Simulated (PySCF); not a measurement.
## Electronic structure of C4H5B (Borole) in real space

The calculation's input:

```
{"job": {"kind": "nmr", "xc": "PBE0", "basis": "pcSseg-2"}, "charge": 0, "multiplicity": 1}
B     -0.109870     1.244702     0.049657
C     -1.270167     0.214461    -0.229929
C     -0.686859    -0.987389    -0.279012
C      0.803825    -0.895034    -0.066819
C      1.199838     0.368039     0.118751
H     -0.202077     2.425999     0.198861
H     -2.333100     0.370863    -0.357340
H     -1.182013    -1.939097    -0.448014
H      1.437121    -1.777283    -0.069974
H      2.228578     0.655444     0.290955
```

Launched as:

```sh
OMP_NUM_THREADS=1 python probes_run.py task.json out
```

Geometry: PBE0-D3(BJ)/def2-TZVP.

All numbers below come from PySCF 2.14.0, PBE0/pcSseg-2, SCF density, gas phase, non-relativistic.

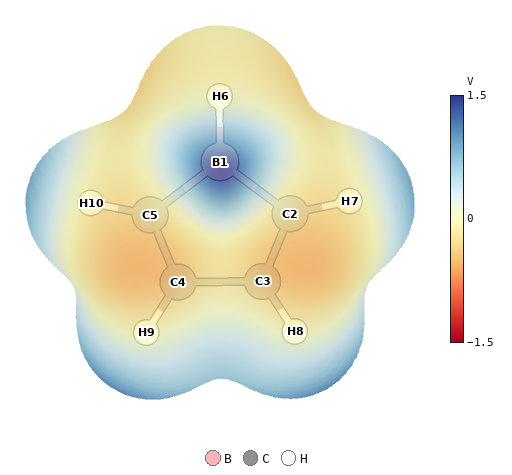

Figure 1. The molecular electrostatic potential painted on the density surface at 0.002 e/bohr³, seen at a tilt; red is negative and blue positive.

Question: Which sites attract a positive test charge, and which a negative one?

Answer: A positive charge is drawn to the negative regions and a negative charge to the positive ones. The most negative region (about −0.5 V) lies over the π face of C2, C3, C4 and C5, the most positive (about +1.3 V) over B1.

Question: What dipole moment does the calculation give?

Answer: Its dipole moment is 1.01 D.

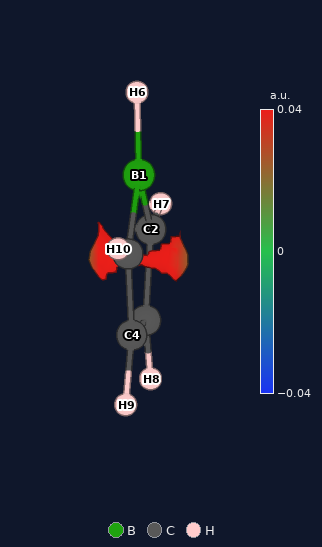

Figure 2. Non-covalent interaction (NCI) plot: the surface where the reduced density gradient is 0.6, for densities under 0.05 a.u., coloured by sign(λ₂)ρ; seen at an oblique angle.

Question: Which non-covalent interactions does the plot reveal?

Answer: Inside the ring or cage of B1, C2, C3, C4 and C5: steric crowding (red).

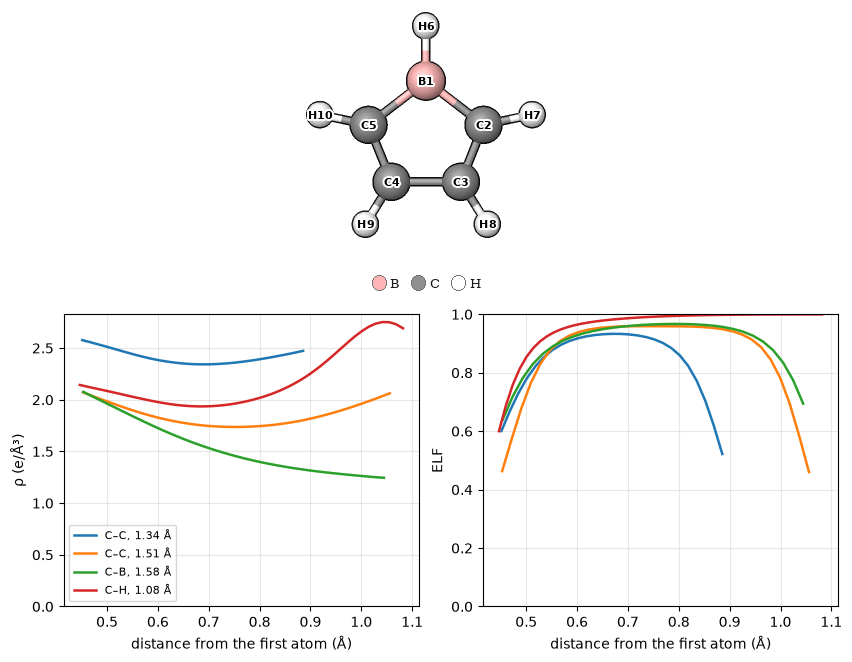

Figure 3. Electron density and electron localisation function along straight lines between neighbouring atoms. The curves leave out the atomic cores. The structure is drawn too.

Question: What can be read from the curves?

Answer: C–C (1.34 Å): ρ at the midpoint is about 2.3 e/Å³; the ELF peaks at about 0.95 between the atoms: a multiple bond.
C–C (1.51 Å): the density is about 1.7 e/Å³ at the midpoint; the ELF peaks at about 0.95 between the atoms (a covalent bond).
C–B (1.58 Å): ρ is about 1.4 e/Å³ halfway; the ELF peaks at about 0.95 between the atoms, as expected for localised, covalent bonding.
C–H (1.08 Å): ρ is about 2 e/Å³ halfway; the ELF climbs to about 1 towards the hydrogen, as it does in any bond to H (a covalent bond by its length).

The PBE0/pcSseg-2 NMR shielding run behind this (10 atoms in its input) took 25 s of wall time on one thread of Intel Xeon Platinum 8488C, with a peak memory of 1.1 GiB. The host was shared, so the time is rough.
